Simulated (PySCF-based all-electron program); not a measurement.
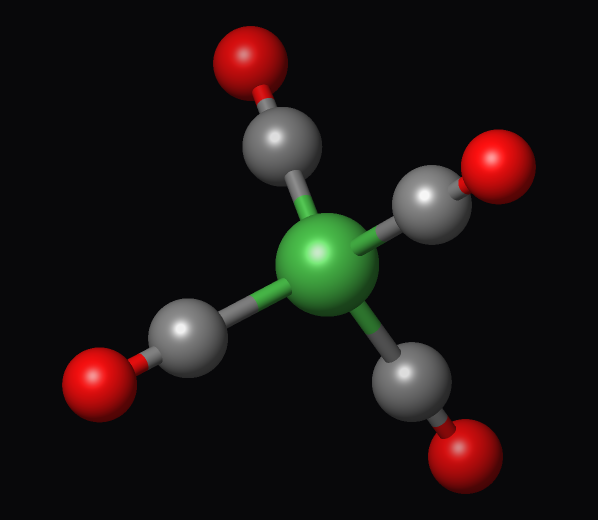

Figure drawn from computed geometries-based all-electron program.

Every bond is drawn as one stick, whatever its order. Colours: nickel green, carbon grey, oxygen red.

Charge 0, singlet. Geometry: a fixed input geometry, not necessarily a minimum.

Count the atoms of each element.

C4NiO4, 9 atoms: 4 carbon, 1 nickel and 4 oxygen.

How many bonds of each kind are drawn?

4 C–Ni, 4 C–O. Sticks follow a distance rule.
